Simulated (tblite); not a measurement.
Run report: C5H11BO2Si, geometry relaxation

- system: C5H11BO2Si
- method: GFN2-xTB geometry optimisation, gas phase (tblite 0.8.0)

It belongs to a series of runs on one base structure; here: H on C replaced by CH2OCH3.

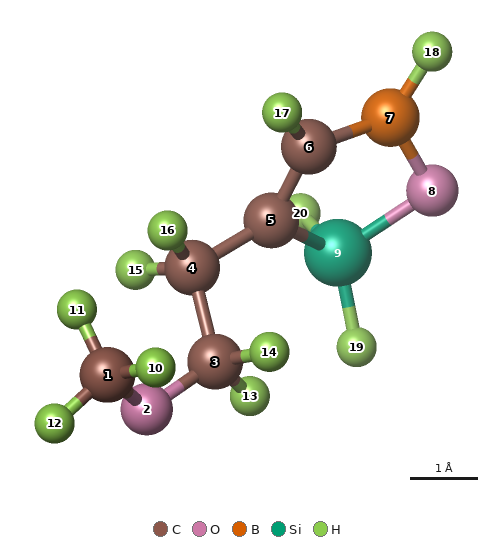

**Figure 1.** The structure as given in the input (ball-and-stick view, seen at a tilt; atoms are numbered from 1 in the order of the input).

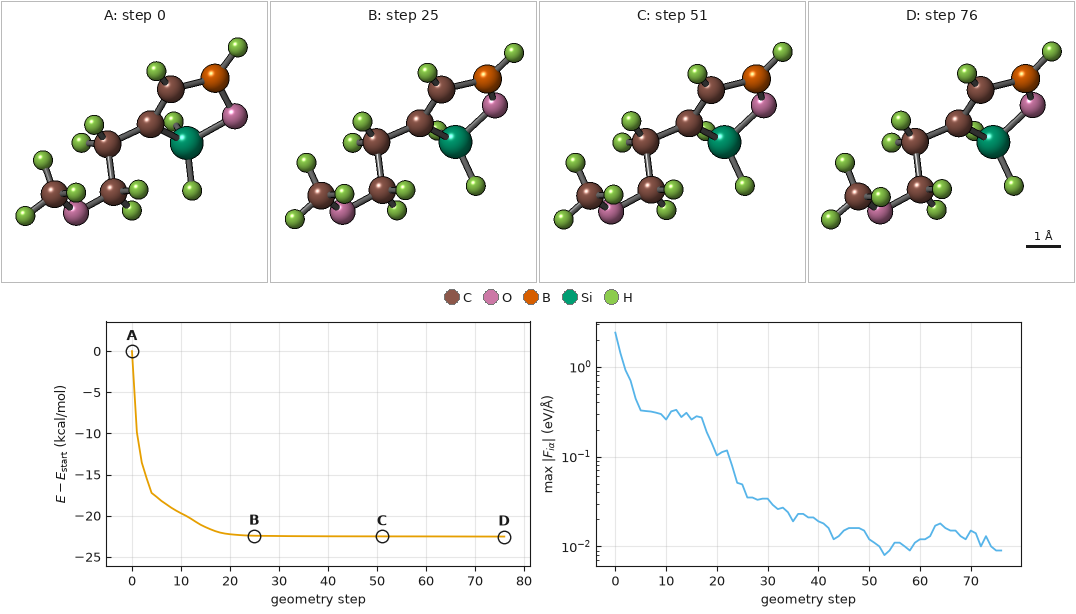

**Figure 2.** Frames of the relaxation (ball-and-stick view, seen at a tilt) above the curves, on which the letters mark them (steps are counted from 0).

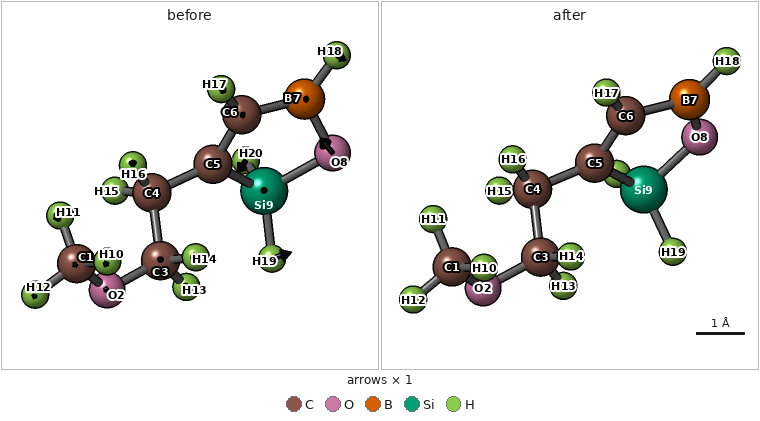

**Figure 3.** Before (left) and after (right) the relaxation, at one scale (ball-and-stick view, seen at a tilt). The black arrows give the displacements, at true length. The energy falls by 22.5 kcal/mol in 76 geometry steps. The largest force component goes from 2.4 to 0.009 eV/Å. O8 moves most after the best rigid fit: 0.56 Å. By element the largest moves are O 0.56 Å, H 0.48 Å, B 0.13 Å, C 0.12 Å, Si 0.11 Å. Among the contacts that change: O8–Si9 1.743 → 1.651 Å, B7–O8 1.443 → 1.354 Å, C5–Si9 1.845 → 1.899 Å, O2–C3 1.357 → 1.408 Å. Among the angles that change: B7–O8–Si9 99.6° → 115.4°, O2–C3–H13 113.8° → 105.1°, C6–B7–H18 121.9° → 128.4°. (Atoms are counted from 1 in the order of the input.)

The input that produced these results follows, with the program's output.

Input:
```
{"job": {"kind": "relax", "xc": "GFN2-xTB", "basis": "xTB"}, "charge": 0, "multiplicity": 1}
C      3.256000    -0.141100     0.381200
O      2.522500    -0.637900    -0.681200
C      1.233800    -0.224000    -0.776600
C      0.366300    -0.555600     0.411000
C     -1.036800    -0.068500     0.215600
C     -1.676000     0.809400     0.977700
B     -3.101800     1.098500     0.466600
O     -3.255700     0.864100    -0.949300
Si    -2.215000    -0.522600    -1.129100
H      3.323900     0.969900     0.371900
H      2.804100    -0.481200     1.331500
H      4.285500    -0.564900     0.277700
H      0.726400    -0.549200    -1.712200
H      1.190100     0.906000    -0.822900
H      0.422000    -1.627600     0.594900
H      0.819900    -0.062400     1.329400
H     -1.194100     1.256800     1.869500
H     -3.838200     1.852800     1.037900
H     -1.624600    -0.602300    -2.445100
H     -3.013600    -1.709600    -0.751600
```

The first line tells a small driver script what to run in tblite; the rest is the geometry in Å.

Run as:
```bash
OMP_NUM_THREADS=1 python <driver script> task.json out
```

Log:
```
step      E/eV     max force
  0    -746.24269    3.370
  1    -746.67023    2.036
  2    -746.82952    1.296
  3    -746.91322    0.942
  4    -746.98945    0.526
  5    -747.00979    0.374
  6    -747.03148    0.414
  7    -747.04917    0.346
  8    -747.06707    0.343
  9    -747.08261    0.325
 10    -747.09664    0.313
 11    -747.10974    0.327
 12    -747.12471    0.370
 13    -747.14136    0.303
 14    -747.15709    0.377
 15    -747.16963    0.338
 16    -747.18085    0.293
 17    -747.19086    0.291
 18    -747.19854    0.231
 19    -747.20377    0.193
 20    -747.20720    0.138
 21    -747.20962    0.122
 22    -747.21168    0.119
 23    -747.21334    0.086
 24    -747.21442    0.071
 25    -747.21506    0.059
 26    -747.21550    0.046
 27    -747.21580    0.046
 28    -747.21603    0.040
 29    -747.21627    0.045
 30    -747.21657    0.044
 31    -747.21688    0.034
 32    -747.21712    0.032
 33    -747.21727    0.030
 34    -747.21739    0.025
 35    -747.21751    0.026
 36    -747.21762    0.028
 37    -747.21771    0.027
 38    -747.21780    0.024
 39    -747.21791    0.023
 40    -747.21802    0.023
 41    -747.21810    0.020
 42    -747.21815    0.017
 43    -747.21819    0.014
 44    -747.21823    0.014
 45    -747.21826    0.015
 46    -747.21829    0.016
 47    -747.21831    0.016
 48    -747.21835    0.016
 49    -747.21839    0.017
 50    -747.21843    0.015
 51    -747.21846    0.014
 52    -747.21850    0.013
 53    -747.21853    0.012
 54    -747.21856    0.012
 55    -747.21858    0.011
 56    -747.21860    0.011
 57    -747.21861    0.012
 58    -747.21864    0.010
 59    -747.21867    0.014
 60    -747.21870    0.014
 61    -747.21874    0.015
 62    -747.21878    0.014
 63    -747.21883    0.018
 64    -747.21889    0.021
 65    -747.21896    0.018
 66    -747.21903    0.019
 67    -747.21908    0.018
 68    -747.21913    0.016
 69    -747.21920    0.014
 70    -747.21925    0.019
 71    -747.21930    0.019
 72    -747.21934    0.014
 73    -747.21937    0.016
 74    -747.21940    0.012
 75    -747.21942    0.010
 76    -747.21943    0.009
```

Trajectory as extended XYZ (Å, eV, eV/Å), 11 of the 77 frames kept, from step=0 to step=76:
```
20
Properties=species:S:1:pos:R:3:forces:R:3 step=0 energy=-746.24269
C     3.2560   -0.1411    0.3812    0.7950   0.0950   0.6350
O     2.5225   -0.6379   -0.6812    1.0730  -1.1670  -1.1620
C     1.2338   -0.2240   -0.7766   -1.5860   2.2170  -0.5020
C     0.3663   -0.5556    0.4110   -0.1150   0.2240   1.5940
C    -1.0368   -0.0685    0.2156    1.1750  -0.6190   0.1300
C    -1.6760    0.8094    0.9777    0.0640   0.5140   1.4060
B    -3.1018    1.0985    0.4666   -0.3760   2.0130  -1.6590
O    -3.2557    0.8641   -0.9493    1.2810  -1.9950   2.3950
Si   -2.2150   -0.5226   -1.1291   -1.6060   0.4350  -0.9840
H     3.3239    0.9699    0.3719   -0.1120  -0.4210   0.0090
H     2.8041   -0.4812    1.3315    0.4780   0.2260  -0.0780
H     4.2855   -0.5649    0.2777   -0.7900   0.3230   0.1270
H     0.7264   -0.5492   -1.7122    0.7830  -0.3120   0.4370
H     1.1901    0.9060   -0.8229    0.2160  -0.3450  -0.2020
H     0.4220   -1.6276    0.5949   -0.2920  -0.2170  -0.0570
H     0.8199   -0.0624    1.3294   -0.6500  -0.3780  -0.8100
H    -1.1941    1.2568    1.8695   -0.3540  -0.2790  -0.4750
H    -3.8382    1.8528    1.0379   -0.0050  -0.6940  -0.3920
H    -1.6246   -0.6023   -2.4451   -0.1100   0.1540  -0.2750
H    -3.0136   -1.7096   -0.7516    0.1320   0.2250  -0.1390
20
Properties=species:S:1:pos:R:3:forces:R:3 step=8 energy=-747.06707
C     3.2784   -0.1528    0.3766   -0.0030   0.0150  -0.0020
O     2.5277   -0.6477   -0.7034    0.0850  -0.1230   0.0010
C     1.2123   -0.1544   -0.7619    0.0830  -0.1150   0.0570
C     0.3527   -0.5545    0.4498    0.0400  -0.0150   0.0200
C    -1.0397   -0.0839    0.2482    0.0070   0.1820  -0.0620
C    -1.6388    0.8531    1.0022   -0.2680   0.0990   0.0630
B    -3.0383    1.2529    0.4204   -0.1180  -0.1180   0.0720
O    -3.2657    0.6858   -0.7921    0.1960  -0.2620   0.0440
Si   -2.2195   -0.5607   -1.1466   -0.3080   0.0650  -0.1270
H     3.3074    0.9429    0.3529    0.0780   0.0260   0.0400
H     2.8625   -0.4773    1.3352    0.0770  -0.0010   0.0480
H     4.2832   -0.5585    0.2762   -0.0040   0.0490  -0.0650
H     0.7989   -0.5885   -1.6752   -0.0440   0.0350   0.0230
H     1.2235    0.9424   -0.8569   -0.0300   0.0090   0.0250
H     0.3899   -1.6389    0.5688    0.0280  -0.0430  -0.0460
H     0.7536   -0.0825    1.3473    0.0570  -0.0460   0.1030
H    -1.1865    1.2455    1.9086    0.0610   0.0180  -0.1540
H    -3.8991    1.8501    0.9526    0.1340   0.1030  -0.1280
H    -1.6831   -0.5274   -2.5130   -0.2130   0.1550   0.2200
H    -3.0249   -1.7346   -0.7927    0.1440  -0.0340  -0.1310
20
Properties=species:S:1:pos:R:3:forces:R:3 step=15 energy=-747.16963
C     3.3187   -0.1563    0.3781    0.1010   0.0370   0.0680
O     2.5408   -0.6848   -0.6638    0.0110   0.0160   0.0580
C     1.2371   -0.1672   -0.7240   -0.0660   0.0410  -0.0400
C     0.3436   -0.5448    0.4675    0.0750  -0.1110  -0.0340
C    -1.0394   -0.0418    0.2285   -0.0300  -0.2580   0.2170
C    -1.6637    0.8658    1.0000    0.0680   0.1650  -0.0970
B    -3.0766    1.2364    0.4381   -0.1060  -0.0200  -0.0800
O    -3.3595    0.5425   -0.6862   -0.0230  -0.0910  -0.0310
Si   -2.2456   -0.5986   -1.1195   -0.2070   0.0880  -0.1380
H     3.3403    0.9393    0.3559   -0.0510   0.0410  -0.0540
H     2.9622   -0.4769    1.3625    0.0220  -0.0340   0.0090
H     4.3267   -0.5304    0.2268    0.0900  -0.0570  -0.0060
H     0.8068   -0.5966   -1.6306   -0.0260  -0.0240  -0.0680
H     1.2556    0.9257   -0.8409    0.0760   0.0840   0.0720
H     0.3548   -1.6353    0.5260   -0.0930  -0.0670   0.0820
H     0.7420   -0.1483    1.4087   -0.0370   0.0590  -0.1580
H    -1.1525    1.2917    1.8547   -0.0860   0.0660   0.0450
H    -3.8889    1.9853    0.8211    0.1010   0.0830   0.1520
H    -1.8610   -0.3336   -2.4974    0.0380   0.0440  -0.0370
H    -2.9464   -1.8614   -0.9084    0.1420  -0.0620   0.0390
20
Properties=species:S:1:pos:R:3:forces:R:3 step=23 energy=-747.21334
C     3.3455   -0.1551    0.3819    0.0050  -0.0050   0.0110
O     2.5421   -0.7015   -0.6349   -0.0300  -0.0320   0.0350
C     1.2372   -0.1774   -0.7088   -0.0150   0.0130  -0.0310
C     0.3210   -0.5700    0.4644    0.0730   0.0080  -0.0280
C    -1.0690   -0.0665    0.2347    0.0790  -0.0340   0.0030
C    -1.6724    0.8876    0.9680    0.0520  -0.0210  -0.0250
B    -3.0975    1.2364    0.4306    0.0130  -0.0010  -0.0170
O    -3.4306    0.4785   -0.6395    0.0070  -0.0290  -0.0080
Si   -2.2818   -0.6052   -1.1262   -0.0310   0.0360   0.0070
H     3.3484    0.9414    0.3465   -0.0250  -0.0090  -0.0160
H     3.0245   -0.4786    1.3779   -0.0170   0.0130   0.0110
H     4.3549   -0.5220    0.2064    0.0100  -0.0080  -0.0300
H     0.8213   -0.5839   -1.6336    0.0030  -0.0100  -0.0410
H     1.2783    0.9191   -0.7985   -0.0220   0.0200   0.0590
H     0.3292   -1.6617    0.5379   -0.0460   0.0420   0.0120
H     0.7295   -0.1552    1.3902   -0.0730   0.0010   0.0180
H    -1.1761    1.3427    1.8169    0.0170   0.0090  -0.0030
H    -3.8367    2.0537    0.8201   -0.0430   0.0080   0.0250
H    -1.9211   -0.2357   -2.4900    0.0140  -0.0060   0.0140
H    -2.8521   -1.9359   -0.9471    0.0290   0.0050   0.0040
20
Properties=species:S:1:pos:R:3:forces:R:3 step=30 energy=-747.21657
C     3.3452   -0.1586    0.3822   -0.0010   0.0070  -0.0080
O     2.5384   -0.7124   -0.6277   -0.0300   0.0120   0.0080
C     1.2386   -0.1784   -0.7080   -0.0340   0.0020   0.0280
C     0.3195   -0.5704    0.4623    0.0040  -0.0060  -0.0020
C    -1.0666   -0.0650    0.2269    0.0200  -0.0010   0.0150
C    -1.6657    0.8925    0.9588    0.0160   0.0030  -0.0010
B    -3.0955    1.2367    0.4317   -0.0040  -0.0070  -0.0140
O    -3.4356    0.4700   -0.6309   -0.0030  -0.0130  -0.0170
Si   -2.2838   -0.6043   -1.1269   -0.0060   0.0180   0.0040
H     3.3405    0.9374    0.3383   -0.0020   0.0010  -0.0100
H     3.0289   -0.4735    1.3831    0.0070  -0.0060  -0.0160
H     4.3543   -0.5222    0.1965    0.0030  -0.0030   0.0170
H     0.8267   -0.5771   -1.6400    0.0000   0.0210   0.0250
H     1.2776    0.9208   -0.7793    0.0330  -0.0290  -0.0040
H     0.3175   -1.6609    0.5408   -0.0060   0.0120  -0.0030
H     0.7126   -0.1538    1.3945   -0.0040  -0.0140  -0.0270
H    -1.1670    1.3481    1.8059    0.0220   0.0140  -0.0010
H    -3.8375    2.0514    0.8245   -0.0210  -0.0070   0.0160
H    -1.9210   -0.2266   -2.4867    0.0060  -0.0010  -0.0140
H    -2.8323   -1.9429   -0.9490    0.0020  -0.0060   0.0030
20
Properties=species:S:1:pos:R:3:forces:R:3 step=38 energy=-747.21780
C     3.3426   -0.1599    0.3794    0.0070  -0.0100   0.0030
O     2.5326   -0.7218   -0.6233    0.0000   0.0210  -0.0090
C     1.2371   -0.1784   -0.7030   -0.0080   0.0020   0.0100
C     0.3162   -0.5715    0.4638    0.0050   0.0010  -0.0020
C    -1.0663   -0.0613    0.2250    0.0060  -0.0060   0.0110
C    -1.6617    0.9007    0.9536    0.0070   0.0090  -0.0130
B    -3.0963    1.2360    0.4313   -0.0010  -0.0080   0.0040
O    -3.4349    0.4699   -0.6331    0.0080  -0.0030  -0.0020
Si   -2.2813   -0.6023   -1.1295   -0.0040   0.0080   0.0050
H     3.3366    0.9363    0.3283   -0.0050  -0.0180  -0.0050
H     3.0296   -0.4715    1.3818   -0.0030   0.0120   0.0090
H     4.3523   -0.5231    0.1975    0.0110  -0.0070  -0.0080
H     0.8195   -0.5651   -1.6370    0.0130   0.0020   0.0090
H     1.2897    0.9201   -0.7680    0.0020  -0.0100   0.0010
H     0.3100   -1.6620    0.5394    0.0010   0.0110  -0.0050
H     0.7095   -0.1582    1.3968   -0.0020  -0.0110  -0.0060
H    -1.1537    1.3590    1.7944   -0.0200   0.0130  -0.0010
H    -3.8487    2.0355    0.8368   -0.0080  -0.0060   0.0020
H    -1.9148   -0.2282   -2.4902   -0.0050  -0.0020   0.0030
H    -2.8231   -1.9435   -0.9471   -0.0050   0.0020  -0.0040
20
Properties=species:S:1:pos:R:3:forces:R:3 step=46 energy=-747.21829
C     3.3454   -0.1631    0.3778    0.0040   0.0010   0.0040
O     2.5324   -0.7245   -0.6224   -0.0010   0.0070   0.0020
C     1.2386   -0.1770   -0.6990   -0.0050  -0.0010  -0.0020
C     0.3162   -0.5722    0.4655   -0.0020   0.0050  -0.0020
C    -1.0651   -0.0580    0.2261   -0.0030  -0.0010   0.0050
C    -1.6605    0.9088    0.9486   -0.0040   0.0020  -0.0020
B    -3.0994    1.2341    0.4307   -0.0010   0.0010   0.0020
O    -3.4361    0.4672   -0.6333    0.0030  -0.0020   0.0050
Si   -2.2797   -0.6020   -1.1284    0.0000   0.0010   0.0010
H     3.3389    0.9324    0.3221    0.0160   0.0000  -0.0020
H     3.0319   -0.4677    1.3823    0.0020  -0.0040   0.0020
H     4.3542   -0.5289    0.1954    0.0020  -0.0040  -0.0010
H     0.8205   -0.5602   -1.6336    0.0000   0.0020  -0.0070
H     1.2944    0.9213   -0.7611    0.0010  -0.0050   0.0030
H     0.3075   -1.6631    0.5346   -0.0040   0.0090   0.0000
H     0.7096   -0.1657    1.4011   -0.0030  -0.0010  -0.0020
H    -1.1573    1.3753    1.7878    0.0000  -0.0060  -0.0050
H    -3.8581    2.0244    0.8428   -0.0040  -0.0020  -0.0010
H    -1.9173   -0.2271   -2.4896    0.0050   0.0000  -0.0040
H    -2.8212   -1.9434   -0.9502   -0.0030  -0.0040   0.0040
20
Properties=species:S:1:pos:R:3:forces:R:3 step=53 energy=-747.21853
C     3.3500   -0.1647    0.3774    0.0030  -0.0030   0.0000
O     2.5325   -0.7225   -0.6213    0.0030  -0.0050   0.0020
C     1.2387   -0.1747   -0.6977    0.0060   0.0040   0.0000
C     0.3141   -0.5703    0.4649    0.0020  -0.0020   0.0000
C    -1.0671   -0.0558    0.2261    0.0040   0.0080  -0.0010
C    -1.6626    0.9123    0.9466   -0.0070   0.0010   0.0010
B    -3.1039    1.2322    0.4312   -0.0010   0.0030  -0.0020
O    -3.4381    0.4647   -0.6334   -0.0060   0.0070   0.0070
Si   -2.2803   -0.6027   -1.1282    0.0000   0.0020   0.0050
H     3.3543    0.9309    0.3195    0.0000  -0.0060   0.0010
H     3.0356   -0.4663    1.3828    0.0010   0.0070  -0.0030
H     4.3557   -0.5390    0.1940    0.0000  -0.0050   0.0020
H     0.8238   -0.5561   -1.6348   -0.0080   0.0060   0.0040
H     1.2950    0.9233   -0.7566    0.0010   0.0080  -0.0040
H     0.3019   -1.6609    0.5325    0.0060  -0.0060   0.0000
H     0.7084   -0.1670    1.4014   -0.0060   0.0050   0.0000
H    -1.1585    1.3820    1.7835   -0.0040  -0.0080  -0.0040
H    -3.8673    2.0169    0.8461    0.0060  -0.0070  -0.0040
H    -1.9138   -0.2282   -2.4885    0.0010  -0.0010  -0.0030
H    -2.8232   -1.9433   -0.9487   -0.0010  -0.0070   0.0010
20
Properties=species:S:1:pos:R:3:forces:R:3 step=61 energy=-747.21874
C     3.3559   -0.1687    0.3764   -0.0110  -0.0070  -0.0030
O     2.5321   -0.7227   -0.6196   -0.0020  -0.0060  -0.0040
C     1.2405   -0.1687   -0.6953    0.0030   0.0030   0.0000
C     0.3130   -0.5660    0.4645    0.0010  -0.0010   0.0040
C    -1.0685   -0.0533    0.2235    0.0000   0.0000   0.0020
C    -1.6656    0.9140    0.9436   -0.0040  -0.0010   0.0060
B    -3.1080    1.2302    0.4304   -0.0080  -0.0030   0.0020
O    -3.4433    0.4609   -0.6324    0.0050   0.0020  -0.0010
Si   -2.2834   -0.6039   -1.1277    0.0080  -0.0060  -0.0030
H     3.3702    0.9266    0.3138    0.0090  -0.0110  -0.0020
H     3.0391   -0.4621    1.3834   -0.0050   0.0040  -0.0020
H     4.3574   -0.5556    0.1948   -0.0120   0.0090  -0.0010
H     0.8218   -0.5460   -1.6325    0.0100   0.0030  -0.0020
H     1.3008    0.9290   -0.7529    0.0040   0.0080   0.0060
H     0.3033   -1.6568    0.5295    0.0000  -0.0050   0.0030
H     0.7028   -0.1639    1.4032    0.0050   0.0070   0.0020
H    -1.1622    1.3832    1.7809    0.0000   0.0020   0.0010
H    -3.8740    2.0105    0.8477    0.0020   0.0050  -0.0010
H    -1.9138   -0.2303   -2.4874   -0.0060   0.0000  -0.0070
H    -2.8234   -1.9457   -0.9470    0.0000  -0.0030   0.0010
20
Properties=species:S:1:pos:R:3:forces:R:3 step=68 energy=-747.21913
C     3.3616   -0.1793    0.3729    0.0020   0.0000  -0.0010
O     2.5281   -0.7250   -0.6190    0.0080  -0.0010  -0.0060
C     1.2437   -0.1543   -0.6909    0.0030  -0.0070  -0.0010
C     0.3131   -0.5554    0.4653   -0.0040   0.0020   0.0010
C    -1.0712   -0.0510    0.2223   -0.0050  -0.0010  -0.0120
C    -1.6739    0.9127    0.9425    0.0070  -0.0010   0.0060
B    -3.1173    1.2229    0.4300    0.0010   0.0020  -0.0040
O    -3.4474    0.4556   -0.6359    0.0040  -0.0040   0.0040
Si   -2.2842   -0.6079   -1.1283   -0.0030  -0.0090  -0.0090
H     3.4030    0.9142    0.2973   -0.0040   0.0040   0.0020
H     3.0357   -0.4532    1.3824   -0.0010   0.0010  -0.0030
H     4.3544   -0.5894    0.1969    0.0000  -0.0080   0.0050
H     0.8235   -0.5205   -1.6316   -0.0080   0.0130  -0.0060
H     1.3176    0.9433   -0.7386   -0.0070  -0.0060   0.0040
H     0.3103   -1.6466    0.5284   -0.0040   0.0030   0.0080
H     0.6964   -0.1511    1.4058    0.0130  -0.0010   0.0010
H    -1.1717    1.3848    1.7786    0.0020   0.0060   0.0130
H    -3.8844    1.9999    0.8514   -0.0080   0.0000  -0.0090
H    -1.9187   -0.2389   -2.4911   -0.0070  -0.0020   0.0100
H    -2.8238   -1.9500   -0.9415    0.0090   0.0090  -0.0030
20
Properties=species:S:1:pos:R:3:forces:R:3 step=76 energy=-747.21943
C     3.3667   -0.1875    0.3691    0.0010  -0.0020   0.0010
O     2.5267   -0.7262   -0.6212    0.0000   0.0020  -0.0010
C     1.2464   -0.1451   -0.6879   -0.0020   0.0010   0.0010
C     0.3137   -0.5480    0.4661   -0.0030   0.0010   0.0020
C    -1.0720   -0.0475    0.2215   -0.0010   0.0030  -0.0030
C    -1.6786    0.9133    0.9426   -0.0010   0.0000   0.0030
B    -3.1235    1.2180    0.4292    0.0000   0.0020  -0.0020
O    -3.4515    0.4467   -0.6340    0.0000  -0.0030  -0.0010
Si   -2.2843   -0.6114   -1.1277    0.0030  -0.0040  -0.0010
H     3.4269    0.9047    0.2852    0.0010   0.0010   0.0000
H     3.0337   -0.4469    1.3800   -0.0090  -0.0030   0.0000
H     4.3524   -0.6172    0.2009    0.0020  -0.0020  -0.0040
H     0.8222   -0.4966   -1.6326   -0.0030  -0.0020   0.0020
H     1.3287    0.9521   -0.7244   -0.0030   0.0020  -0.0010
H     0.3120   -1.6390    0.5317    0.0010   0.0000  -0.0030
H     0.6962   -0.1424    1.4066    0.0020  -0.0010   0.0020
H    -1.1792    1.3864    1.7801    0.0000   0.0020   0.0020
H    -3.8946    1.9942    0.8448    0.0000   0.0030   0.0010
H    -1.9292   -0.2417   -2.4925    0.0040   0.0010   0.0020
H    -2.8180   -1.9553   -0.9405    0.0080  -0.0010   0.0020
```

Results in brief:

```tsv
quantity	value
outcome	converged
total energy	−747.2194 eV
hardware	1 CPU thread, shared host
wall time	0.61 s
peak memory	0.18 GiB
```

Hardware: one thread of Arm Neoverse V1. The machine was shared with other jobs.
